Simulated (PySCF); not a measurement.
## Electronic structure of C$_{7}$H$_{15}$NSi in real space

```xyz
24

C    -2.9404    0.0476   -0.7601
C    -2.0021    1.1603   -0.2713
C    -1.1146    0.1032    0.4038
N     0.2912    0.1906    0.1726
C     1.1125   -0.7158    0.9547
C     2.5666   -0.3172    0.7314
C     2.7383   -0.0188   -0.7551
Si    1.0883    0.7920   -1.2257
C    -1.9034   -1.0031   -0.3412
H    -3.8619   -0.0144   -0.1847
H    -3.1873    0.0719   -1.8191
H    -2.4373    1.9063    0.3901
H    -1.4841    1.6632   -1.0826
H    -1.2910    0.0572    1.4858
H     0.8387   -0.6359    2.0134
H     0.9478   -1.7579    0.6449
H     2.7701    0.5896    1.3034
H     3.2412   -1.1009    1.0811
H     2.8866   -0.9458   -1.3081
H     3.6113    0.6030   -0.9346
H     0.6016    0.3091   -2.5271
H     1.1200    2.2601   -1.2156
H    -1.3354   -1.3961   -1.1816
H    -2.2686   -1.8284    0.2665
```

Geometry: GFN2-xTB.

Level of theory: PySCF 2.14.0, PBE0/pcSseg-1, SCF density, gas phase, non-relativistic.

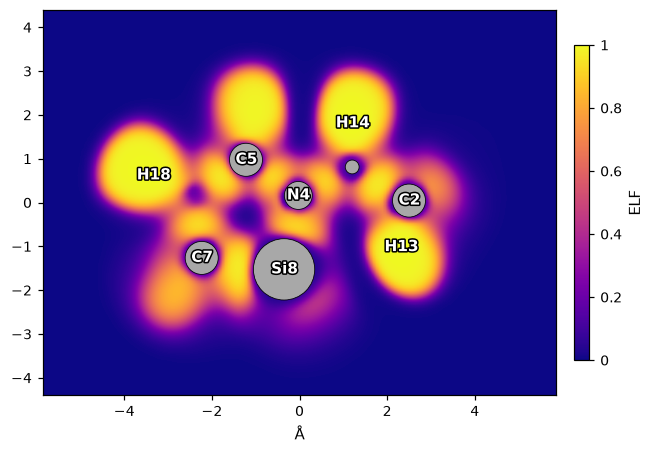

Figure 1. ELF on the plane of atoms N4, Si8 and C7. Grey discs cover the atomic cores.

> What does the map show?

The section cuts through C, N, Si and H sites. C–N (1.45 Å): the ELF peaks at about 0.90 between the atoms; localised, covalent bonding. Si–N (1.72 Å): the ELF peaks at about 0.90 between the atoms: a shared but strongly polarised pair. C–Si (1.90 Å): the ELF peaks at about 0.95 between the atoms (a covalent bond). C–H (1.09 Å): the ELF climbs to about 1 towards the hydrogen, as it does in any bond to H (an ordinary covalent bond to hydrogen).

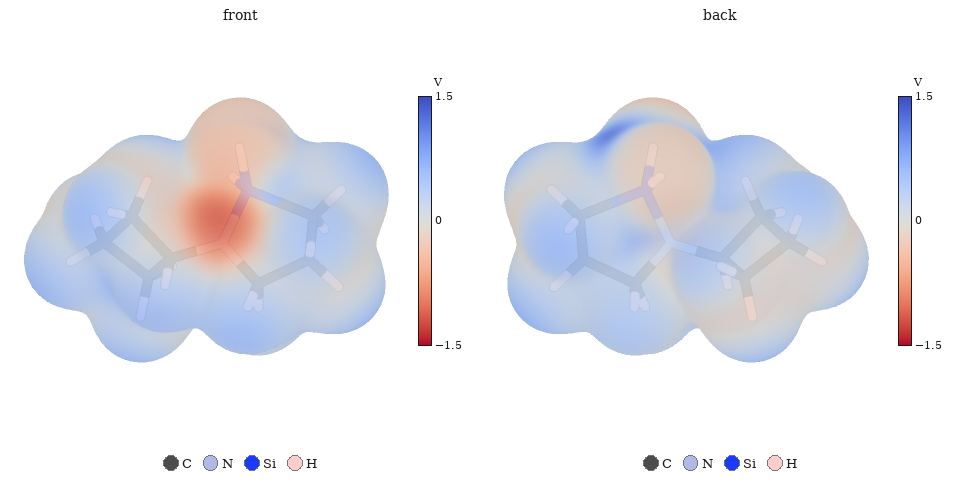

Figure 2. The electrostatic potential painted on the density surface at 0.002 e/bohr³, seen from the front and from behind; red is negative and blue positive.

> Describe the electrostatic potential map.

The most negative region (about −1.0 V, or −23 kcal/mol for a unit charge) lies over N4, the most positive (about +0.9 V, or +21 kcal/mol for a unit charge) over Si8. N4 is a likely acceptor of a hydrogen bond.

> What dipole moment does the calculation give?

Its dipole moment is 0.74 D.

The PBE0/pcSseg-1 NMR shielding run behind this (24 atoms in its input) needed 2 min on one thread of Arm Neoverse N1, with a peak memory of 1.1 GiB. The host was shared, so the time is rough.
